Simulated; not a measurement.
# CO on Pd(111): change of the work function

Aim: the work function of Pd(111) at several coverages of CO (fcc site), and the dipole that each adsorbate carries.

Main program and level: unnamed code; plane-wave DFT, PBE-D3(BJ), built-in PAW.

### Step 1. The starting structure

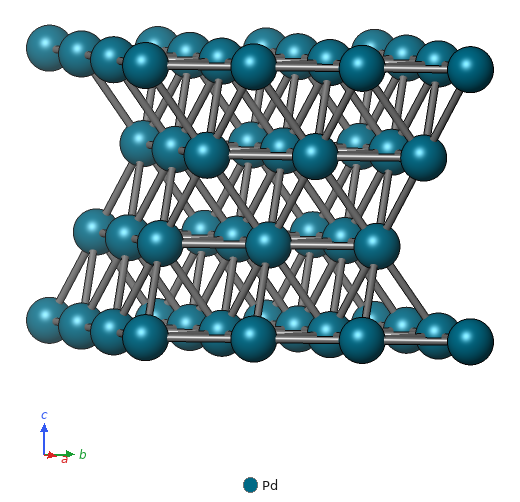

The cell as given, from the side, with the c axis up (palladium blue). 3×3×1 cells are drawn. Some periodic images of atoms are drawn too.

The cell holds 4 atoms: 4 Pd. Cell: a = 2.751 Å, b = 2.751 Å, c = 24.738 Å, α = 90.0°, β = 90.0°, γ = 60.0°. Vacuum lies along c.

### Step 2. The clean slab

The bare slab comes first, as the zero from which every change is counted. The two lowest layers are held at bulk places and the upper ones relax. The dipole correction removes the false field that a one-sided slab makes across the periodic vacuum, so each face gets a flat vacuum level of its own.

Contents of input.yaml:

```yaml
crystal:
  lattice:
    - [2.7506453788, 0.0, 0.0]
    - [1.3753226894, 2.3821287749, 0.0]
    - [0.0, 0.0, 24.7376776414]
  atoms:
    - { symbol: Pd, position: [0.0, 0.0, 0.3638174986] }
    - { symbol: Pd, position: [0.3333333333, 0.3333333333, 0.4546058329] }
    - { symbol: Pd, position: [0.6666666667, 0.6666666667, 0.5453941671] }
    - { symbol: Pd, position: [0.0, 0.0, 0.6361825014] }
kpoints:
  mp_grid: { grid: [12, 12, 1] }
hamiltonian:
  xc: pbe
  dispersion: d3bj
scf:
  occupations: { method: fermi_dirac, width: 0.1 }
  convergence: { dr2_threshold: 1.0e-08 }
efield:
  axis: 3
  dipole_correction: true
  ramp_position: 0.97
  ramp_width: 0.06
relax:
  f_tol: 0.02
  max_steps: 60
  constraints: [{ sites: [0, 1] }]
output:
  write_potential: true
  write_density: true
  volumetric_format: npy
```

Launch:

```console
$ dft run input.yaml --threads 4 --pin off --max-ram 12288MiB --backend cpu --events-out ev --progress --plain --runs-dir out
```

Numbers of over 12 decimals in the logs are rounded to 6 here.

The program printed:

```text
Engine: dft, aarch64-unknown-linux-gnu
Pseudopotentials: kind: paw
Pseudopotential: Pd, paw, valence charge 18, recommended cutoff 420 eV (normal), Pd.paw
Functional definition: PBE
  parameter kappa = 0.804
  parameter beta = 0.066725
  exchange = pbe_x(kappa = kappa, mu = beta*pi^2/3)
  correlation = pbe_c(beta = beta)
Crystal: 4 atoms, lattice volume = 162.091 Å³
Basis set: ecut = 420 eV, 3173 PW (Γ), exchange–correlation on 40×40×360 points (8 copies of the dense FFT grid, shifted against one another)
Bands: 44, of which v1, the nominal top of the filled ones, is band 36 counted from 1 (35 counted from 0)
Symmetry: 6 space group operations
k-points: 19 of 144 (time reversal used)
Non-local potential: Pd, projectors of the file, l = 0: 2, l = 1: 2, l = 2: 2, l = 3: 1
PAW form: soft (Blöchl's): semilocal exchange-correlation on the pseudo side does not see the compensation charge
PAW one-centre angular grid: Pd, 590 points (default); XC on 64 Gauss nodes
Initial density: superposition of atomic densities (neutral atoms: chi_scale 0, normalization atom), corrected by the library's trained network
Initial wavefunctions: pseudopotential atomic-orbital guess
Functional: x = pbe(κ = 0.804, μ = 0.219515), c = pbe(β = 0.066725)
SCF iter   1: F=—  HF=-27892.457622 eV  |F-HF|=—  |Δ(HF+E_count)|=         —  Δρ=1.07e-2  dr2=1.28e0  ethr=1.77e-3  p=0.000 e·Å  D=6.33e-14 V/Å  ΔV_dip=-0.00 eV  dr2_dipole=3.98e-8  V_vac-E_F(+/−)=4.91/4.91 eV  ⟨swp⟩=8.8  Hψ=3801  notcnv=0  defer=5
efield: sawtooth ramp at fractional position 0.9700 (set: `efield.ramp_position`, or a place that a band, a saddle search or an elastic batch's reference lends), width 0.0600; the density the first Hamiltonian is built on has a dipole p = 0.000 e·Å; the dipole correction subtracts the counter field D = 6.33e-14 V/Å, which shifts the + side's vacuum level by -0.00 eV against the − side's; the planar-averaged density in the ramp window peaks in size at 1.0e-5 e/Å³
preconditioner: auto → LDOS  [metal: Δε(μ)=0.013 eV  Ē_g=7.392 eV  σ=0.100 eV  W_gap=0.03  n_scr=18 (ndim 8)  ℏωp=18.4 eV  f_vac=0.591  D(μ)=8.60/eV (n_scr^D=102)  β→1.0]
SCF iter   2: F=—  HF=-27892.436049 eV  |F-HF|=—  |Δ(HF+E_count)|=   2.16e-2  Δρ=7.31e-3  dr2=1.75e-1  ethr=1.77e-3  p=0.000 e·Å  D=1.46e-6 V/Å  ΔV_dip=-0.00 eV  dr2_dipole=8.38e-8  V_vac-E_F(+/−)=5.24/5.24 eV  ⟨swp⟩=2.3  Hψ=1056  notcnv=0  defer=19
SCF iter   3: F=—  HF=-27892.428324 eV  |F-HF|=—  |Δ(HF+E_count)|=   7.72e-3  Δρ=2.98e-3  dr2=1.13e-1  ethr=2.44e-4  p=-0.000 e·Å  D=-3.11e-6 V/Å  ΔV_dip=0.00 eV  dr2_dipole=6.94e-8  V_vac-E_F(+/−)=5.17/5.17 eV  ⟨swp⟩=2.2  Hψ=1106  notcnv=0  defer=23
SCF iter   4: F=—  HF=-27892.425195 eV  |F-HF|=—  |Δ(HF+E_count)|=   3.13e-3  Δρ=6.69e-4  dr2=1.33e-3  ethr=1.57e-4  p=-0.000 e·Å  D=-9.09e-6 V/Å  ΔV_dip=0.00 eV  dr2_dipole=1.18e-8  V_vac-E_F(+/−)=5.25/5.25 eV  ⟨swp⟩=1.6  Hψ=832  notcnv=0  defer=23
SCF iter   5: F=—  HF=-27892.425635 eV  |F-HF|=—  |Δ(HF+E_count)|=   4.40e-4  Δρ=1.74e-4  dr2=5.12e-5  ethr=1.85e-6  p=-0.000 e·Å  D=-1.19e-6 V/Å  ΔV_dip=0.00 eV  dr2_dipole=2.19e-10  V_vac-E_F(+/−)=5.25/5.25 eV  ⟨swp⟩=2.1  Hψ=1258  notcnv=0  defer=23
SCF iter   6: F=—  HF=-27892.425682 eV  |F-HF|=—  |Δ(HF+E_count)|=   4.68e-5  Δρ=4.92e-5  dr2=8.06e-6  ethr=7.11e-8  p=-0.000 e·Å  D=-9.58e-7 V/Å  ΔV_dip=0.00 eV  dr2_dipole=4.40e-11  V_vac-E_F(+/−)=5.24/5.24 eV  ⟨swp⟩=2.4  Hψ=1396  notcnv=0  defer=23
SCF iter   7: F=—  HF=-27892.425688 eV  |F-HF|=—  |Δ(HF+E_count)|=   6.22e-6  Δρ=1.81e-5  dr2=4.03e-7  ethr=1.12e-8  p=-0.000 e·Å  D=-6.40e-7 V/Å  ΔV_dip=0.00 eV  dr2_dipole=5.42e-12  V_vac-E_F(+/−)=5.24/5.24 eV  ⟨swp⟩=3.2  Hψ=1490  notcnv=0  defer=20
SCF iter   8: F=—  HF=-27892.425690 eV  |F-HF|=—  |Δ(HF+E_count)|=   1.67e-6  Δρ=6.07e-6  dr2=5.45e-8  ethr=5.59e-10  p=-0.000 e·Å  D=-2.91e-7 V/Å  ΔV_dip=0.00 eV  dr2_dipole=1.87e-13  V_vac-E_F(+/−)=5.24/5.24 eV  ⟨swp⟩=2.6  Hψ=1481  notcnv=0  defer=20
SCF iter   9: F=-27892.425690 eV  HF=-27892.425690 eV  |F-HF|=1.11e-8  |Δ(HF+E_count)|=   2.60e-7  Δρ=1.39e-6  dr2=5.22e-9  ethr=1.39e-11  p=-0.000 e·Å  D=-1.16e-7 V/Å  ΔV_dip=0.00 eV  dr2_dipole=3.34e-13  V_vac-E_F(+/−)=5.24/5.24 eV  ⟨swp⟩=9.9  Hψ=5842  notcnv=0
SCF 1 converged in 9 iterations: F = -27892.425690 eV  dr2 = 5.22e-9
  greatest PAW one-centre occupation: 0.999 electrons in one spin orbital (limit 2), on the Pd atom at site 3 (counted from 0), in its partial waves of l = 0
relax step   1: F+E_penalty+E_count = -27892.42569001 eV  Δ(F+E_penalty+E_count) = +0.000e0 eV  max|allowed force component| = 1.570e-1 eV/Å  Δτ_max = 0.0000 Å  (9 SCF iters, accepted)
Initial density: handed on by an earlier stage of this run
Initial wavefunctions: those handed on with the density
iter 1 solved again at ethr=4.85e-5 eV; its pass at ethr=3.10e-3 eV (dr2=3.49e-2 eV) is discarded
SCF iter   1: F=—  HF=-27892.428745 eV  |F-HF|=—  |Δ(HF+E_count)|=         —  Δρ=2.47e-3  dr2=3.73e-2  ethr=4.85e-5  p=-0.000 e·Å  D=-2.69e-7 V/Å  ΔV_dip=0.00 eV  dr2_dipole=9.30e-3  V_vac-E_F(+/−)=5.25/5.25 eV  ⟨swp⟩=1.6  Hψ=2439  notcnv=0  defer=23
efield: sawtooth ramp at fractional position 0.9700 (set: `efield.ramp_position`, or a place that a band, a saddle search or an elastic batch's reference lends), width 0.0600; the density the first Hamiltonian is built on has a dipole p = -0.000 e·Å; the dipole correction subtracts the counter field D = -2.69e-7 V/Å, which shifts the + side's vacuum level by +0.00 eV against the − side's; the planar-averaged density in the ramp window peaks in size at 2.8e-6 e/Å³
preconditioner: auto → LDOS  [metal: Δε(μ)=0.006 eV  Ē_g=7.496 eV  σ=0.100 eV  W_gap=0.02  n_scr=18 (ndim 8)  ℏωp=18.4 eV  f_vac=0.590  D(μ)=8.72/eV (n_scr^D=102)  β→1.0]
SCF iter   2: F=—  HF=-27892.430183 eV  |F-HF|=—  |Δ(HF+E_count)|=   1.44e-3  Δρ=1.87e-3  dr2=1.78e-2  ethr=4.85e-5  p=0.002 e·Å  D=2.30e-3 V/Å  ΔV_dip=-0.06 eV  dr2_dipole=2.48e-3  V_vac-E_F(+/−)=5.18/5.24 eV  ⟨swp⟩=2.1  Hψ=1272  notcnv=0  defer=23
SCF iter   3: F=—  HF=-27892.427041 eV  |F-HF|=—  |Δ(HF+E_count)|=   3.14e-3  Δρ=3.94e-4  dr2=2.96e-3  ethr=2.47e-5  p=0.000 e·Å  D=2.84e-4 V/Å  ΔV_dip=-0.01 eV  dr2_dipole=1.20e-3  V_vac-E_F(+/−)=5.23/5.24 eV  ⟨swp⟩=2.0  Hψ=1208  notcnv=0  defer=23
SCF iter   4: F=—  HF=-27892.426997 eV  |F-HF|=—  |Δ(HF+E_count)|=   4.38e-5  Δρ=3.26e-4  dr2=2.98e-4  ethr=4.11e-6  p=-0.000 e·Å  D=-4.71e-4 V/Å  ΔV_dip=0.01 eV  dr2_dipole=2.21e-5  V_vac-E_F(+/−)=5.25/5.24 eV  ⟨swp⟩=2.0  Hψ=1092  notcnv=0  defer=23
SCF iter   5: F=—  HF=-27892.426934 eV  |F-HF|=—  |Δ(HF+E_count)|=   6.33e-5  Δρ=7.43e-5  dr2=2.80e-5  ethr=4.13e-7  p=-0.000 e·Å  D=-5.12e-4 V/Å  ΔV_dip=0.01 eV  dr2_dipole=3.02e-6  V_vac-E_F(+/−)=5.25/5.24 eV  ⟨swp⟩=2.1  Hψ=1236  notcnv=0  defer=23
SCF iter   6: F=—  HF=-27892.426947 eV  |F-HF|=—  |Δ(HF+E_count)|=   1.37e-5  Δρ=3.74e-5  dr2=4.95e-6  ethr=3.89e-8  p=-0.000 e·Å  D=-5.54e-4 V/Å  ΔV_dip=0.01 eV  dr2_dipole=5.12e-9  V_vac-E_F(+/−)=5.25/5.24 eV  ⟨swp⟩=2.2  Hψ=1198  notcnv=0  defer=23
SCF iter   7: F=—  HF=-27892.426948 eV  |F-HF|=—  |Δ(HF+E_count)|=   9.09e-7  Δρ=1.67e-5  dr2=2.15e-6  ethr=6.87e-9  p=-0.000 e·Å  D=-5.38e-4 V/Å  ΔV_dip=0.01 eV  dr2_dipole=1.74e-8  V_vac-E_F(+/−)=5.25/5.24 eV  ⟨swp⟩=1.5  Hψ=959  notcnv=0  defer=23
SCF iter   8: F=—  HF=-27892.426948 eV  |F-HF|=—  |Δ(HF+E_count)|=   9.71e-8  Δρ=8.28e-6  dr2=5.51e-7  ethr=2.99e-9  p=-0.000 e·Å  D=-5.28e-4 V/Å  ΔV_dip=0.01 eV  dr2_dipole=1.65e-9  V_vac-E_F(+/−)=5.25/5.24 eV  ⟨swp⟩=1.2  Hψ=840  notcnv=0  defer=23
SCF iter   9: F=—  HF=-27892.426948 eV  |F-HF|=—  |Δ(HF+E_count)|=   1.26e-7  Δρ=2.26e-6  dr2=1.93e-8  ethr=7.66e-10  p=-0.000 e·Å  D=-5.30e-4 V/Å  ΔV_dip=0.01 eV  dr2_dipole=5.31e-10  V_vac-E_F(+/−)=5.25/5.24 eV  ⟨swp⟩=1.2  Hψ=864  notcnv=0  defer=23
SCF iter  10: F=-27892.426948 eV  HF=-27892.426948 eV  |F-HF|=4.57e-9  |Δ(HF+E_count)|=   2.56e-8  Δρ=7.53e-7  dr2=1.90e-9  ethr=1.39e-11  p=-0.000 e·Å  D=-5.32e-4 V/Å  ΔV_dip=0.01 eV  dr2_dipole=4.34e-11  V_vac-E_F(+/−)=5.25/5.24 eV  ⟨swp⟩=9.3  Hψ=5423  notcnv=0
SCF 2 converged in 10 iterations: F = -27892.426948 eV  dr2 = 1.90e-9
  greatest PAW one-centre occupation: 0.999 electrons in one spin orbital (limit 2), on the Pd atom at site 0 (counted from 0), in its partial waves of l = 0
relax step   2: F+E_penalty+E_count = -27892.42694848 eV  Δ(F+E_penalty+E_count) = -1.258e-3 eV  max|allowed force component| = 8.578e-2 eV/Å  Δτ_max = 0.0336 Å  (10 SCF iters, accepted)
SCF iter   1: F=—  HF=-27892.427720 eV  |F-HF|=—  |Δ(HF+E_count)|=         —  Δρ=9.42e-4  dr2=6.34e-3  ethr=6.67e-5  p=-0.000 e·Å  D=-5.32e-4 V/Å  ΔV_dip=0.01 eV  dr2_dipole=1.70e-3  V_vac-E_F(+/−)=5.25/5.24 eV  ⟨swp⟩=2.2  Hψ=1535  notcnv=0  defer=23
efield: sawtooth ramp at fractional position 0.9700 (set: `efield.ramp_position`, or a place that a band, a saddle search or an elastic batch's reference lends), width 0.0600; the density the first Hamiltonian is built on has a dipole p = -0.000 e·Å; the dipole correction subtracts the counter field D = -5.32e-4 V/Å, which shifts the + side's vacuum level by +0.01 eV against the − side's; the planar-averaged density in the ramp window peaks in size at 1.7e-6 e/Å³
preconditioner: auto → LDOS  [metal: Δε(μ)=0.008 eV  Ē_g=7.521 eV  σ=0.100 eV  W_gap=0.02  n_scr=18 (ndim 8)  ℏωp=18.4 eV  f_vac=0.591  D(μ)=8.74/eV (n_scr^D=102)  β→1.0]
SCF iter   2: F=—  HF=-27892.427872 eV  |F-HF|=—  |Δ(HF+E_count)|=   1.52e-4  Δρ=6.76e-4  dr2=2.40e-3  ethr=8.81e-6  p=-0.001 e·Å  D=-1.33e-3 V/Å  ΔV_dip=0.03 eV  dr2_dipole=3.40e-4  V_vac-E_F(+/−)=5.27/5.24 eV  ⟨swp⟩=2.0  Hψ=1371  notcnv=0  defer=23
SCF iter   3: F=—  HF=-27892.427478 eV  |F-HF|=—  |Δ(HF+E_count)|=   3.94e-4  Δρ=1.47e-4  dr2=4.22e-4  ethr=3.33e-6  p=-0.001 e·Å  D=-6.10e-4 V/Å  ΔV_dip=0.02 eV  dr2_dipole=1.64e-4  V_vac-E_F(+/−)=5.26/5.24 eV  ⟨swp⟩=2.0  Hψ=1162  notcnv=0  defer=23
SCF iter   4: F=—  HF=-27892.427476 eV  |F-HF|=—  |Δ(HF+E_count)|=   2.69e-6  Δρ=1.16e-4  dr2=5.00e-5  ethr=5.86e-7  p=-0.000 e·Å  D=-3.61e-4 V/Å  ΔV_dip=0.01 eV  dr2_dipole=7.29e-6  V_vac-E_F(+/−)=5.25/5.24 eV  ⟨swp⟩=2.1  Hψ=1057  notcnv=0  defer=23
SCF iter   5: F=—  HF=-27892.427463 eV  |F-HF|=—  |Δ(HF+E_count)|=   1.27e-5  Δρ=3.26e-5  dr2=6.45e-6  ethr=6.94e-8  p=-0.000 e·Å  D=-3.33e-4 V/Å  ΔV_dip=0.01 eV  dr2_dipole=6.09e-7  V_vac-E_F(+/−)=5.25/5.24 eV  ⟨swp⟩=2.1  Hψ=1187  notcnv=0  defer=23
SCF iter   6: F=—  HF=-27892.427466 eV  |F-HF|=—  |Δ(HF+E_count)|=   2.81e-6  Δρ=1.61e-5  dr2=1.05e-6  ethr=8.96e-9  p=-0.000 e·Å  D=-3.19e-4 V/Å  ΔV_dip=0.01 eV  dr2_dipole=4.38e-9  V_vac-E_F(+/−)=5.25/5.24 eV  ⟨swp⟩=2.2  Hψ=1175  notcnv=0  defer=23
SCF iter   7: F=—  HF=-27892.427466 eV  |F-HF|=—  |Δ(HF+E_count)|=   2.08e-7  Δρ=7.24e-6  dr2=4.27e-7  ethr=1.46e-9  p=-0.000 e·Å  D=-3.29e-4 V/Å  ΔV_dip=0.01 eV  dr2_dipole=8.59e-9  V_vac-E_F(+/−)=5.25/5.24 eV  ⟨swp⟩=1.7  Hψ=925  notcnv=0  defer=23
SCF iter   8: F=—  HF=-27892.427466 eV  |F-HF|=—  |Δ(HF+E_count)|=   2.44e-8  Δρ=3.60e-6  dr2=8.26e-8  ethr=5.92e-10  p=-0.000 e·Å  D=-3.34e-4 V/Å  ΔV_dip=0.01 eV  dr2_dipole=3.74e-11  V_vac-E_F(+/−)=5.25/5.24 eV  ⟨swp⟩=1.6  Hψ=934  notcnv=0  defer=23
SCF iter   9: F=-27892.427466 eV  HF=-27892.427466 eV  |F-HF|=1.03e-8  |Δ(HF+E_count)|=   4.01e-8  Δρ=9.34e-7  dr2=2.87e-9  ethr=1.39e-11  p=-0.000 e·Å  D=-3.33e-4 V/Å  ΔV_dip=0.01 eV  dr2_dipole=1.86e-14  V_vac-E_F(+/−)=5.25/5.24 eV  ⟨swp⟩=8.2  Hψ=5484  notcnv=0
SCF 3 converged in 9 iterations: F = -27892.427466 eV  dr2 = 2.87e-9
relax step   3: F+E_penalty+E_count = -27892.42746588 eV  Δ(F+E_penalty+E_count) = -5.174e-4 eV  max|allowed force component| = 3.192e-3 eV/Å  Δτ_max = 0.0120 Å  (9 SCF iters, accepted)
NSCF: frozen V_eff on 19 k-points
the band table was solved once a step of the walk had ended and its energy, with any forces and stress, was formed, with the checks that follow a solve (4518 applications of the Hamiltonian). They found nothing against the state; the energy, forces and stress were not computed again (output.eigenvalues in the input reference)
WARN: The input density's exchange-correlation potential varies sharply where the density is thin. Do not read a vacuum level from v_tot or v_xc, or from such a field of the output density. On a cell that repeats whose density bears no net charge and no dipole along the vacuum's axis use v_es (v_loc + v_h of the components); under efield.dipole_correction with no amplitude use v_es + v_field, which holds any external [...]
SCF converged after 9 iterations
Free energy (F): -27892.427466 eV
Harris-Foulkes:  -27892.427466 eV  (|F-HF|=1.03e-8)
Internal energy: -27892.150837 eV  (E = F + TS)
E sigma→0 (E₀):  -27892.289151 eV
Entropy (-TS):   -0.276629 eV (-69.157 meV/atom)
Fermi energy:    3.880588 eV
Dipole field:    D = -0.000332 V/Å  (p = -0.000298 e·Å, saw-weighted, corrected)
Work function:   Φ+ = 5.2489 eV   Φ− = 5.2407 eV
Levels:          The Fermi level and band energies are counted from a zero that moves with the ramp; work functions are not
--- Per-component energies (eV) ---
  E_band       = -1678.178192
  E_kinetic    = 2054.328170
  E_local      = -129482.094681  (includes V_loc(G=0)·N_el)
  E_nonlocal   = 869.662950
  E_hartree    = 63521.571013
  E_xc         = -673.198472
  E_vxc        = -844.330522  (∫ρ·V_xc dr)
  E_paw        = -15001.646041  (= ΣΔE_a)
  E_vpaw       = -1318.883458  (= ΣTr[D̂ρ^β])
  E_aug_tail   = 0.000892  (compensation charges beyond the density's cutoff)
  E_efield     = 0.000000  (sawtooth field / dipole correction)
  E_vefield    = 0.000111  (∫n·V_field dr)
  E_ewald      = 50821.224235
  E_disp       = -1.998903  (pairwise vdW)
  E_smearing   = -0.276629  (= −TS)
  E_closure    = -0.000000  (closes the sum)
  Σ components = -27892.427466   (vs F -27892.427466, Δ=0.00e0)
--- Forces (eV/Å), atoms counted from 1 ---
  atom   1  Pd    -0.00000000    -0.00000000    -0.13975715
  atom   2  Pd     0.00000000    -0.00000000     0.13937682
  atom   3  Pd     0.00000000     0.00000000    -0.00278149
  atom   4  Pd     0.00000000     0.00000000     0.00319209
  max |Σ_I F_I| component: 3.03e-5 eV/Å
--- Band table (eV; the first three rows and the last of 19) ---
  k-point 0: bands = [... 32 lower, 2.6671, 2.9269, 2.9269, 3.4562, 3.4562, 3.7947, 3.7947, 4.3020, ... 4 higher]
  k-point 1: bands = [... 32 lower, 2.5938, 2.9389, 2.9554, 3.1161, 3.4525, 3.5443, 3.8032, 4.9005, ... 4 higher]
  k-point 2: bands = [... 32 lower, 2.5088, 2.5168, 2.8933, 2.9336, 3.4397, 3.8228, 4.0384, 5.8644, ... 4 higher]
  k-point 18: bands = [... 32 lower, 3.3408, 3.5992, 3.6363, 3.6413, 10.1678, 10.3625, 10.3661, 11.1030, ... 4 higher]
--- Relaxed structure (3 steps of the walk, 3 accepted, 0 SCFs on fresh bases) ---
  F+E_penalty+E_count = -27892.42746588 eV   max|allowed force component| = 3.192e-3 eV/Å
  atoms:
    - { symbol: Pd, position: [0.0, 0.0, 0.3638174986] }
    - { symbol: Pd, position: [0.333333, 0.333333, 0.454606] }
    - { symbol: Pd, position: [0.666667, 0.666667, 0.545268] }
    - { symbol: Pd, position: [0, 0, 0.637056] }
```

The job ended after 9.4 s (4 threads of Arm Neoverse V2, shared host; peak memory 0.48 GiB).

The steps of the relaxation:

```csv
step,energy less that of the first step (eV),largest force component (eV/Å)
1,0.0000,0.1570
2,-0.0013,0.0858
3,-0.0018,0.0032
```

The run keeps the 6 symmetry operations that it works with, so distortions that break them were not tested.

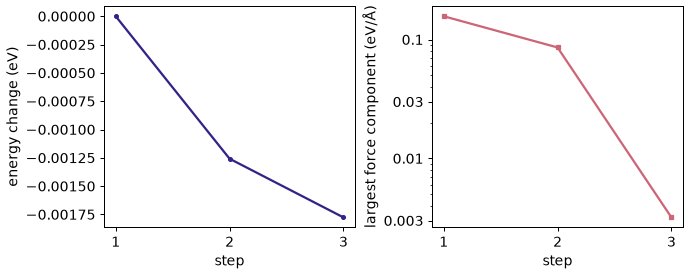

Energy and largest force along the relaxation.

The atoms that moved most (Å):

```csv
atom,dx,dy,dz,length
Pd4,0.000,0.000,0.022,0.022
```

The relaxed structure:

```xyz
4
Lattice="2.7506 0.0000 0.0000 1.3753 2.3821 0.0000 0.0000 0.0000 24.7377" Properties=species:S:1:pos:R:3
Pd    0.0000    0.0000    9.0000
Pd    1.3753    0.7940   11.2459
Pd    2.7506    1.5881   13.4887
Pd    0.0000    0.0000   15.7593
```

This step gave:

| Item | Value |
| --- | --- |
| energy at zero smearing | -27892.2892 eV |
| work function, upper face | 5.249 eV |
| dipole along the normal | -2.98e-4 e·Å |

Running mean over 2.246 Å of the planar mean; the ramp of the sawtooth is left out. Table of electron's electrostatic potential energy less the Fermi level by z:

```csv
z (Å),electron's electrostatic potential energy less the Fermi level (eV)
4,5.24
5,5.24
6,5.19
7,4.40
8,-3.11
9,-8.25
10,-8.50
11,-8.60
12,-8.67
13,-8.66
14,-8.43
15,-8.27
16,-7.90
17,-0.603
18,4.82
19,5.22
20,5.25
21,5.25
```

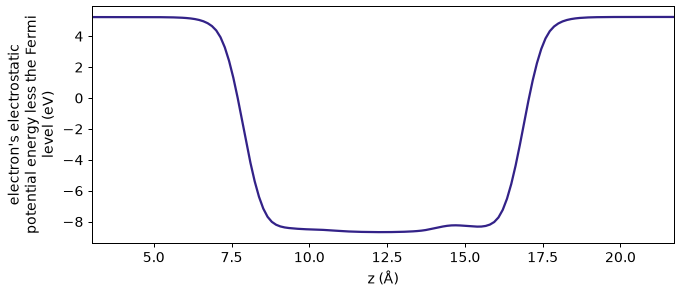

Electron's electrostatic potential energy less the Fermi level against z.

The relaxation took 3 steps and lowered the energy by 0.0018 eV; the largest force on the free atoms ends at 0.0032 eV/Å.

The work function of the upper face is 5.25 eV.

(Part 1 of 6 ends here.)

[Logs are printed without paths, hosts, clocks, repeated set-up lines and the standing remarks that a program may print on its own settings, such as how far it seeks lower states.]

[Hosts, paths, dates, database ids (printed as entryN), source tags and the programs' standing remarks are cut or masked in the printed files.]

[Maps of the electrostatic potential energy from the program leave out the sawtooth potential of an applied field or a dipole correction, so their vacuum need not be flat; planar profiles and work functions include it.]
